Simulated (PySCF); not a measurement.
SbO (doublet)

```xyz
2

Sb    0.0000    0.0000   -0.2128
O     0.0000    0.0000    1.6082
```

Core potentials replace the inner electrons of Sb.

The calculation used PySCF, PBE0/cc-pVTZ(-PP), non-relativistic Hamiltonian with scalar-relativistic core potentials where named, at a bond length of 1.821 Å.

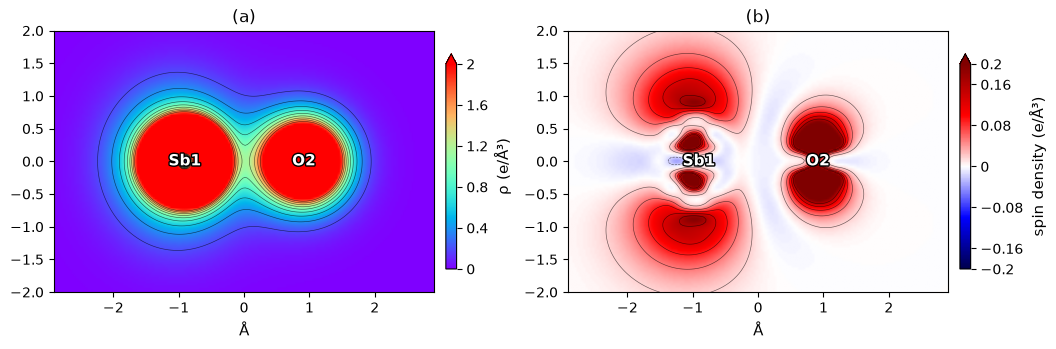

Figure 1. (a) electron density; (b) spin density on a plane that holds the molecular axis.

Question: What do the fields say about this system?

Answer:
- The section cuts through Sb and O sites.
- Sb–O (1.82 Å): ρ at the midpoint is about 1.2 e/Å³.
- The unpaired spin (1 electron) lies mostly on Sb1 (about 0.8) and O2 (about 0.2), in electrons by Hirshfeld's partition.

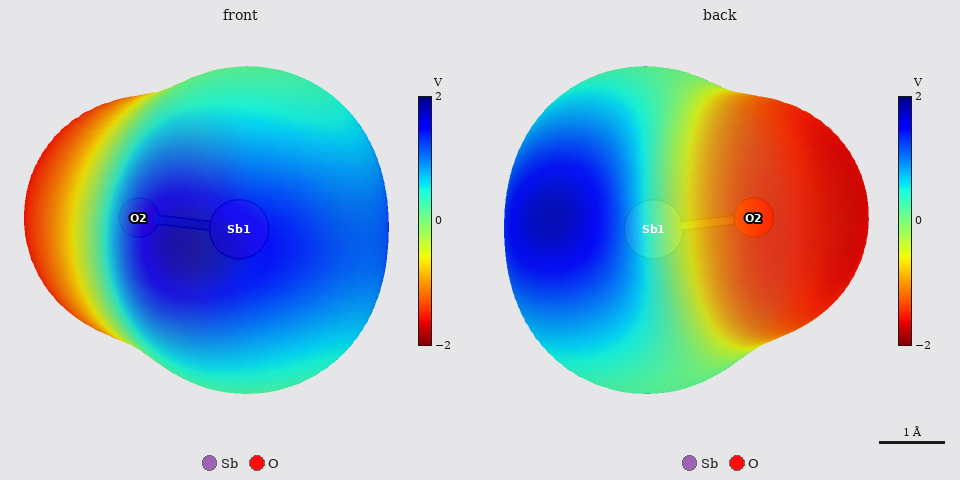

Figure 2. The electrostatic potential painted on the density surface at 0.001 e/bohr³, seen from the front and from behind; red is negative and blue positive.

Question: Which sites attract a positive test charge, and which a negative one?

Answer: A positive charge is drawn to the negative regions and a negative charge to the positive ones. The most negative region (about −1.7 V) lies over O2, the most positive (about +1.8 V) over Sb1. O2 is a likely acceptor of a hydrogen bond.
